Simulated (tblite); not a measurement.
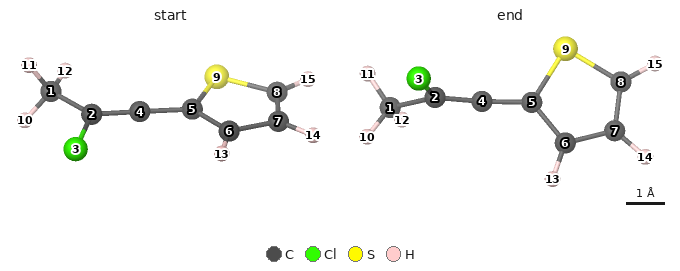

The structure of C7H6ClS (multiplicity 2) before (left) and after (right) a relaxation, at one scale.

Style: ball-and-stick. Shown from a free direction.

Theory: GFN2-xTB geometry optimisation, gas phase in tblite 0.8.0. 

Describe what moved and what it gained.

The atom that moves furthest after the best rigid fit is Cl3 (1.91 Å). Largest moves by element: Cl 1.91 Å, H 1.32 Å, S 1.16 Å, C 0.59 Å. Near-neighbour distances that change, for instance: C4–C5 1.425 → 1.335 Å, C5–S9 1.717 → 1.779 Å, C2–Cl3 1.725 → 1.786 Å, C6–C7 1.432 → 1.386 Å. Bond angles that change, for instance: C2–C4–C5 179.4° → 171.8°, C1–C2–Cl3 118.1° → 112.6°, Cl3–C2–C4 115.1° → 118.8°. After 228 geometry steps the energy has fallen by 79.2 kJ/mol. The run took 2.2 s on 1 thread of Arm Neoverse V1 (shared host).
